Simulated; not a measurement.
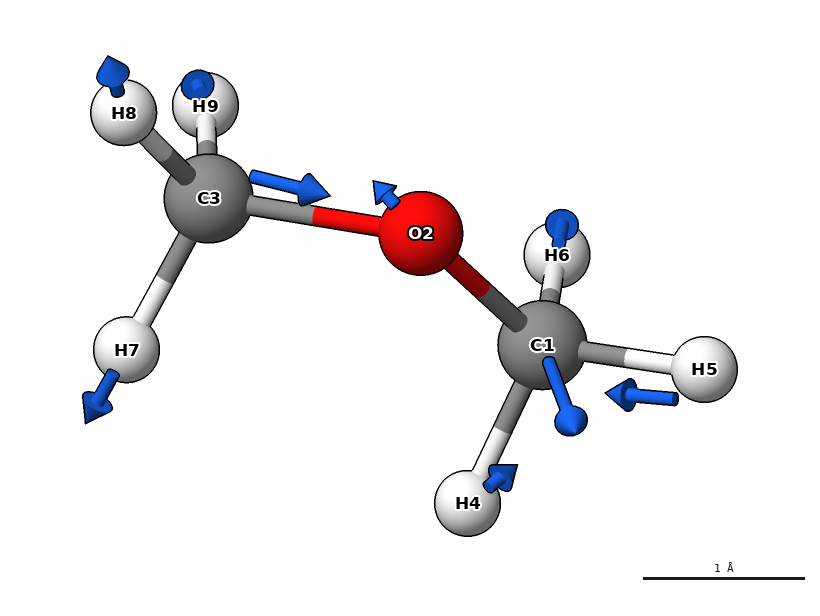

Arrows show the forces on the atoms, 0.7 Å of arrow for 1 eV/Å; forces under a tenth of the largest aren't drawn. Level of theory: PBE0-D4/def2-TZVPP.

Q: On which atom is the force largest, and how large is it?

A: On C1: 1.50 eV/Å.

Q: Along which bond is the force strongest?

A: C1–H6, now 1.075 Å: the forces push its atoms apart, so a first step downhill lengthens it.

List the force components in the frame of the picture (x right, y up, z towards the viewer), in eV/Å.

```json
{"atom": "C1", "Fx": "0.24", "Fy": "−0.63", "Fz": "1.34"}
{"atom": "O2", "Fx": "−0.21", "Fy": "0.23", "Fz": "−0.06"}
{"atom": "C3", "Fx": "0.71", "Fy": "−0.18", "Fz": "0.35"}
{"atom": "H4", "Fx": "0.27", "Fy": "0.21", "Fz": "−0.21"}
{"atom": "H5", "Fx": "−0.64", "Fy": "0.06", "Fz": "−0.37"}
{"atom": "H6", "Fx": "0.04", "Fy": "0.26", "Fz": "−0.72"}
{"atom": "H7", "Fx": "−0.25", "Fy": "−0.46", "Fz": "−0.28"}
{"atom": "H8", "Fx": "−0.09", "Fy": "0.33", "Fz": "0.36"}
{"atom": "H9", "Fx": "−0.07", "Fy": "0.18", "Fz": "−0.41"}
```

Time and hardware: the PBE0-D4/def2-TZVPP run behind this (9 atoms in its input) needed 5.5 s of wall time on 2 threads (processor not recorded). The program was a development build.
